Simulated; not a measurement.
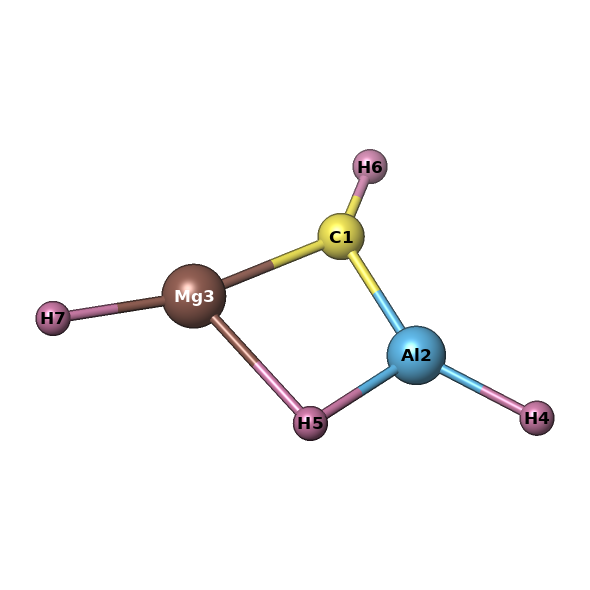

Numbered structure. State: charge −1, singlet. Computed geometry: PBE-D4/def2-SVPD optimisation. No frequency run is at hand to confirm it as a minimum.

What are the angles Al2–C1–Mg3, Al2–C1–H6, Mg3–C1–H6, C1–Al2–H4, C1–Al2–H5, H4–Al2–H5, C1–Mg3–H5, C1–Mg3–H7, H5–Mg3–H7, Al2–H5–Mg3?

```tsv
angle	degrees
Al2–C1–Mg3	88.4
Al2–C1–H6	132.5
Mg3–C1–H6	139.1
C1–Al2–H4	146.5
C1–Al2–H5	102.2
H4–Al2–H5	111.4
C1–Mg3–H5	81.0
C1–Mg3–H7	165.9
H5–Mg3–H7	113.1
Al2–H5–Mg3	88.4
```

Timing: the run behind this (7 atoms in its input) took 21 s on 2 threads of Arm Neoverse V2. The host was shared with other jobs. The program was a development build.
